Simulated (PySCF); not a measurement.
# cyclopropanecarboxylic acid (C₄H₆O₂): a tour of settings

Which settings matter for cyclopropanecarboxylic acid (C₄H₆O₂) (`O=C(O)C1CC1`), and how do bad ones show?

The runs use PySCF 2.14.0, with density-fitted response routines of our own; the level of theory stands in each step. All values are computed, except where a source is named. Atoms count from 0, in the outputs and in this text.

## 1. The starting structure

12 atoms, charge 0, multiplicity 1; geometry from: GFN2-xTB.

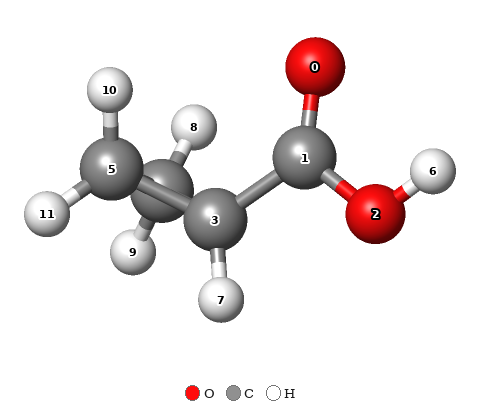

The starting geometry (oxygen red, carbon grey, hydrogen white), atoms numbered.

## 2. Shielding tensors: TPSS/6-31G*

Job settings and geometry (Å):

```
{"job": {"kind": "nmr", "xc": "TPSS", "basis": "6-31G*", "pop": false, "scf": {"conv": 0.001, "max_cycle": 70}}, "charge": 0, "multiplicity": 1}
O      1.574016    -0.264079    -1.165895
C      1.257073    -0.162354    -0.008906
O      2.154568    -0.223966     0.989728
C     -0.115747     0.039498     0.498473
C     -1.245525    -0.603335    -0.270815
C     -1.055189     0.866882    -0.346728
H      3.044900    -0.356158     0.627843
H     -0.182130     0.103772     1.575246
H     -0.966909    -1.191850    -1.131501
H     -2.072083    -1.000750     0.297531
H     -0.646842     1.273944    -1.258977
H     -1.744934     1.517710     0.167975
```

Method: TPSS/6-31G*.

Launch:

```bash
$ OMP_NUM_THREADS=1 python probes_run.py task.json out
```

One launch serves the whole session: the jobs run in the order shown.

Standard output:

```text
NotImplementedError: meta-GGA GIAO
```

Wall time 3.7 s (1 thread of AMD EPYC 9R45, shared host); peak memory 0.44 GiB.

**What went wrong.** This response code has no terms for the kinetic-energy density, so it refuses meta-GGA functionals here. Cure: take a GGA or a hybrid, or another code.

## 3. Nuclear shieldings: KT2/pcSseg-0

The job, as its differences from that of step 2:

```diff
@@ -1,2 +1,2 @@
-{"job": {"kind": "nmr", "xc": "TPSS", "basis": "6-31G*", "pop": false, "scf": {"conv": 0.001, "max_cycle": 70}}, "charge": 0, "multiplicity": 1}
+{"job": {"kind": "nmr", "xc": "KT2", "basis": "pcSseg-0", "pop": true, "scf": {"damp": 0.3, "conv": 1e-08}}, "charge": 0, "multiplicity": 1}
 O      1.574016    -0.264079    -1.165895
```

With the program's defaults for keys left out, this is: GIAO KT2/pcSseg-0 NMR shielding, non-relativistic, gas phase.

Standard output:

```text
damping 0.30 in the first 6 cycles
final grid: 99480 points
cycle   1  E = -310.4369302582  dE =  1.027e+00  |g| = 1.010e+00  |ddm| = 3.664e+00
cycle   2  E = -310.3228037926  dE =  1.141e-01  |g| = 1.270e+00  |ddm| = 2.576e+00
cycle   3  E = -310.2028796379  dE =  1.199e-01  |g| = 1.480e+00  |ddm| = 2.904e+00
cycle   4  E = -309.3643114296  dE =  8.386e-01  |g| = 2.405e+00  |ddm| = 4.513e+00
cycle   5  E = -309.0397541102  dE =  3.246e-01  |g| = 2.814e+00  |ddm| = 5.414e+00
cycle   6  E = -297.9757749366  dE =  1.106e+01  |g| = 5.238e+00  |ddm| = 9.592e+00
cycle   7  E = -259.3711443152  dE =  3.860e+01  |g| = 7.624e+00  |ddm| = 3.331e+01
cycle   8  E = -309.9937753352  dE = -5.062e+01  |g| = 1.500e+00  |ddm| = 3.215e+01
cycle   9  E = -309.2932880915  dE =  7.005e-01  |g| = 2.385e+00  |ddm| = 5.986e+00
cycle  10  E = -310.6050006818  dE = -1.312e+00  |g| = 3.575e-01  |ddm| = 2.953e+00
cycle  11  E = -310.6306125608  dE = -2.561e-02  |g| = 1.814e-01  |ddm| = 6.841e-01
cycle  12  E = -310.6377964953  dE = -7.184e-03  |g| = 2.014e-02  |ddm| = 2.295e-01
cycle  13  E = -310.6377622483  dE =  3.425e-05  |g| = 2.392e-02  |ddm| = 4.936e-02
cycle  14  E = -310.6378854422  dE = -1.232e-04  |g| = 5.017e-03  |ddm| = 2.346e-02
cycle  15  E = -310.6378909750  dE = -5.533e-06  |g| = 1.697e-03  |ddm| = 6.261e-03
cycle  16  E = -310.6378915724  dE = -5.974e-07  |g| = 2.693e-04  |ddm| = 2.349e-03
cycle  17  E = -310.6378915901  dE = -1.770e-08  |g| = 3.921e-05  |ddm| = 4.834e-04
cycle  18  E = -310.6378915905  dE = -3.594e-10  |g| = 1.086e-05  |ddm| = 7.129e-05
converged SCF energy = -310.6378915905

GIAO shielding tensors (ppm)
atom      isotropic    diamagn.    paramagn.     s11        s22        s33       span
  0 O      -59.902     401.462    -461.364   -276.639   -209.557    306.492    583.132
  1 C       15.363     246.520    -231.158    -80.158     48.172     78.073    158.231
  2 O      111.607     394.056    -282.449    -47.095    143.603    238.314    285.409
  3 C      178.529     256.323     -77.794    142.468    163.775    229.343     86.876
  4 C      181.048     251.122     -70.074    150.592    184.531    208.023     57.431
  5 C      181.013     251.146     -70.133    150.518    184.460    208.061     57.543
  6 H       28.012      29.825      -1.812     21.321     27.289     35.427     14.107
  7 H       31.526      31.394       0.132     24.599     30.380     39.599     15.001
  8 H       31.800      29.964       1.835     26.376     29.719     39.304     12.928
  9 H       31.786      30.946       0.840     26.520     27.677     41.160     14.641
 10 H       31.806      29.975       1.831     26.383     29.727     39.307     12.924
 11 H       31.783      30.951       0.832     26.514     27.682     41.153     14.639
```

It took 5.6 s on 1 thread of AMD EPYC 9R45, shared host; peak memory 0.45 GiB.

Shifts follow as δ = σ(reference) − σ, with reference shieldings (ppm) from runs at the same level and on the same kind of geometry: 1H TMS 33.15, 13C TMS 193.9, 17O H2O 331.0. The references are single molecules in the gas phase, so shifts against H2O, NH3, PH3, H3PO4 or CFCl3 are not on the usual liquid scales and can be off by tens of ppm. Atoms listed in one row are averaged.

```
  atoms                               environment  σ (ppm)  δ (ppm)
     C1                    carboxylic acid carbon     15.4    178.6
     C3                three-membered-ring carbon    178.5     15.4
 C4, C5                three-membered-ring carbon    181.0     12.9
     H6       hydrogen on an acid hydroxyl oxygen    28.01     5.14
     H7  hydrogen on a three-membered-ring carbon    31.53     1.63
H9, H11  hydrogen on a three-membered-ring carbon    31.78     1.37
H8, H10  hydrogen on a three-membered-ring carbon    31.80     1.35
     O0                           carbonyl oxygen    -59.9    390.9
     O2                      acid hydroxyl oxygen    111.6    219.4
```

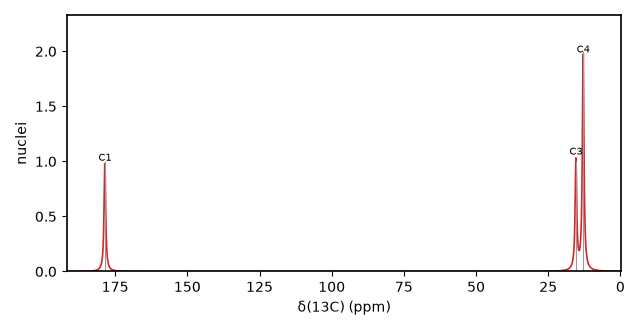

13C lines at the computed shifts, without couplings. Lines are broadened to a width of 0.66 ppm (Lorentzian).

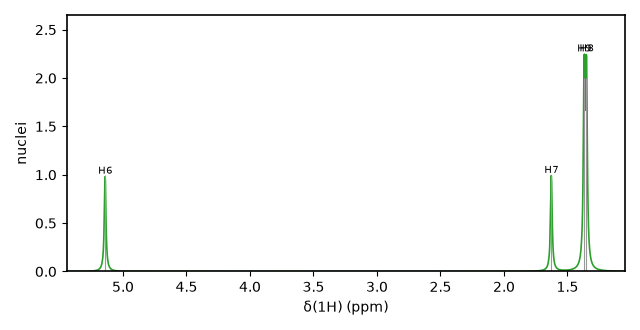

1H lines at the computed shifts, without couplings. Lines are broadened to a width of 0.02 ppm (Lorentzian).

Charges from the same density, by scheme (e):

```
 atoms  Mulliken    IAO  Hirshfeld  ESP fit
    O0     -0.44  -0.44      -0.25    -0.52
    C1      0.60   0.46       0.18     0.79
    O2     -0.54  -0.44      -0.16    -0.67
    C3     -0.49  -0.20      -0.04    -0.33
C4, C5     -0.37  -0.28      -0.06    -0.32
```

Hirshfeld charges:

```
atom  value (e)
  O0      -0.25
  C1       0.18
  O2      -0.16
  C3      -0.04
  C4      -0.06
  C5      -0.06
  H6       0.18
  H7       0.04
  H8       0.04
  H9       0.05
 H10       0.04
 H11       0.05
```

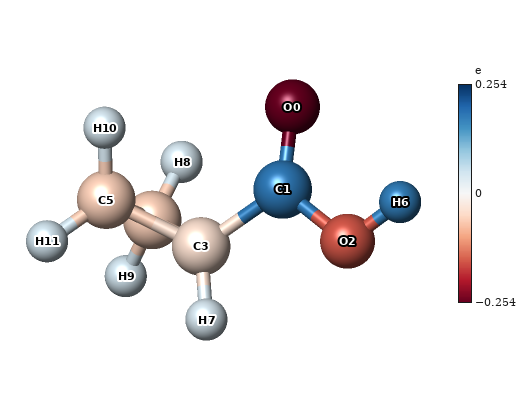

Hirshfeld charges, as colours on the atoms.

Mayer bond orders: O0–C1 1.81, C1–O2 1.03, C1–C3 0.92, C3–C4 0.92, C4–C5 0.92, C5–C3 0.92.

Ring of atoms C3, C4, C5: NICS(0) -41.0, NICS(1) -9.2, NICS(1)zz -23.7 ppm (means of both faces). The ring holds saturated atoms, so no π current runs round it: these values come from its σ bonds, any local π bonds and neighbouring rings, and say nothing of aromaticity.

In rings of three or four atoms NICS is ruled by the nearby σ bonds, so it says little on aromaticity.

## 4. Nuclear shieldings: PBE0/pcSseg-1

The job, as its differences from that of step 3:

```diff
@@ -1,2 +1,2 @@
-{"job": {"kind": "nmr", "xc": "KT2", "basis": "pcSseg-0", "pop": true, "scf": {"damp": 0.3, "conv": 1e-08}}, "charge": 0, "multiplicity": 1}
+{"job": {"kind": "nmr", "xc": "PBE0", "basis": "pcSseg-1", "pop": true, "grid": 1}, "charge": 0, "multiplicity": 1}
 O      1.574016    -0.264079    -1.165895
```

Level: GIAO PBE0/pcSseg-1 NMR shielding, non-relativistic, gas phase.

Standard output:

```text
final grid: 45912 points
cycle   1  E = -305.9500208180  dE =  1.111e+00  |g| = 9.109e-01  |ddm| = 3.034e+00
cycle   2  E = -305.6462957696  dE =  3.037e-01  |g| = 1.578e+00  |ddm| = 1.724e+00
cycle   3  E = -306.0894640871  dE = -4.432e-01  |g| = 2.767e-01  |ddm| = 1.267e+00
cycle   4  E = -306.1032319012  dE = -1.377e-02  |g| = 7.028e-02  |ddm| = 2.105e-01
cycle   5  E = -306.1039759152  dE = -7.440e-04  |g| = 2.026e-02  |ddm| = 4.806e-02
cycle   6  E = -306.1040656151  dE = -8.970e-05  |g| = 4.807e-03  |ddm| = 1.900e-02
cycle   7  E = -306.1040703354  dE = -4.720e-06  |g| = 1.119e-03  |ddm| = 4.124e-03
cycle   8  E = -306.1040705923  dE = -2.569e-07  |g| = 2.823e-04  |ddm| = 1.179e-03
cycle   9  E = -306.1040706100  dE = -1.774e-08  |g| = 4.129e-05  |ddm| = 2.704e-04
cycle  10  E = -306.1040706104  dE = -3.724e-10  |g| = 2.018e-05  |ddm| = 6.816e-05
converged SCF energy = -306.1040706104

GIAO shielding tensors (ppm)
atom      isotropic    diamagn.    paramagn.     s11        s22        s33       span
  0 O      -58.320     403.504    -461.824   -278.986   -194.918    298.945    577.931
  1 C        6.329     247.998    -241.669    -94.566     38.954     74.600    169.166
  2 O      120.415     390.916    -270.501    -31.340    138.692    253.893    285.233
  3 C      173.293     251.703     -78.410    138.416    155.414    226.050     87.634
  4 C      175.132     250.983     -75.851    146.602    174.613    204.181     57.579
  5 C      175.090     250.990     -75.900    146.519    174.548    204.202     57.683
  6 H       25.638      29.915      -4.277     19.685     22.655     34.574     14.888
  7 H       30.071      31.729      -1.658     23.057     28.628     38.529     15.472
  8 H       30.694      30.673       0.021     25.155     27.918     39.008     13.854
  9 H       30.816      30.122       0.693     25.250     26.327     40.870     15.620
 10 H       30.701      30.681       0.019     25.161     27.929     39.012     13.850
 11 H       30.813      30.126       0.687     25.247     26.330     40.863     15.616
```

Run time: 4.6 s. Hardware: 1 thread of AMD EPYC 9R45, shared host; peak memory 0.67 GiB.

In short: δ C1 180.6, C3 13.6, C4 11.8, O0 394.4, H6 6.08, H7 1.65 ppm (means over like atoms).

(Part 1 of 2 ends here.)
